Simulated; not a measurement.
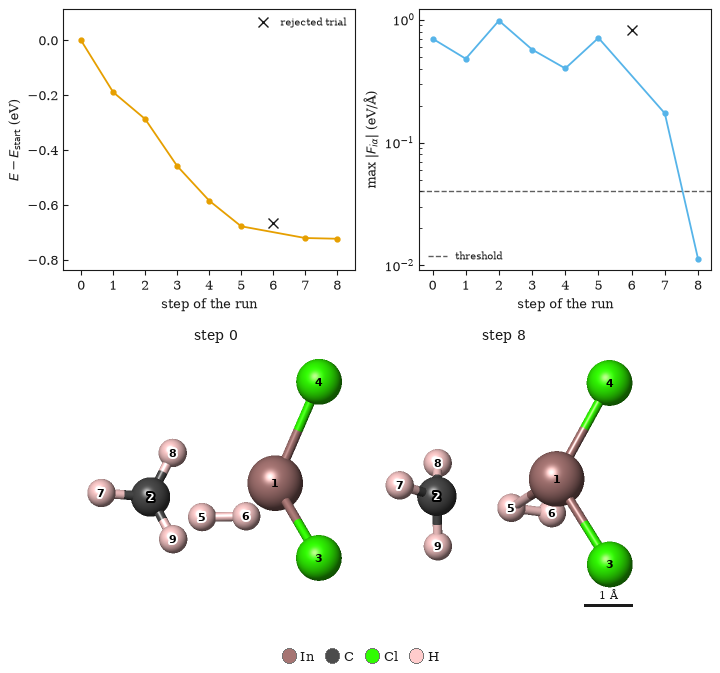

First and last geometry of a constrained relaxation of CH₅Cl₂In, with the history of the run. The picture is a ball-and-stick view, seen at a tilt.

The reaction that was planned forms In1–H6, C2–H5 and breaks In1–C2, H5–H6 (atoms numbered from 1 in input order).

All numbers below come from RKS PBE0-D4/def2-SVP. (held fixed: the distance between atoms 1 (In) and 6 (H), the distance between atoms 2 (C) and 5 (H), the distance between atoms 1 (In) and 2 (C), the distance between atoms 5 (H) and 6 (H), counting from 1; force threshold 0.04 eV/Å; at most 150 steps)

Q: Did the run converge, and what did it change?

A: It converged. The energy falls by 0.722 eV in 7 accepted moves (8 points after the start). The largest force component left free by the constraints goes from 0.7 to 0.011 eV/Å. The line search rejected the trial step at point 6 of the run, counted from 0. The largest moves after the best rigid fit, 0.78 Å, are those of H5 and H9. By element the largest moves are H 0.78 Å, In 0.33 Å, Cl 0.28 Å, C 0.06 Å. Near-neighbour distances that change, for instance: In1–H9 2.526 → 3.216 Å, In1–H8 2.530 → 3.214 Å, In1–H5 2.797 → 2.214 Å, C2–H8 1.075 → 1.097 Å. Among the angles between lasting bonds that change: H8–C2–H9 127.1° → 115.3°, Cl3–In1–Cl4 112.6° → 119.5°. The run took 12 s on 8 threads of Arm Neoverse V1, on a shared host.

```csv
step,"E − E(0), eV","largest force component, eV/Å",note
0,0.0000,0.7011,
1,-0.1881,0.4812,
2,-0.2861,0.9818,
3,-0.4571,0.5716,
4,-0.5833,0.4013,
5,-0.6768,0.7108,
6,-0.6649,0.8214,rejected
7,-0.7195,0.1730,
8,-0.7221,0.0114,
```
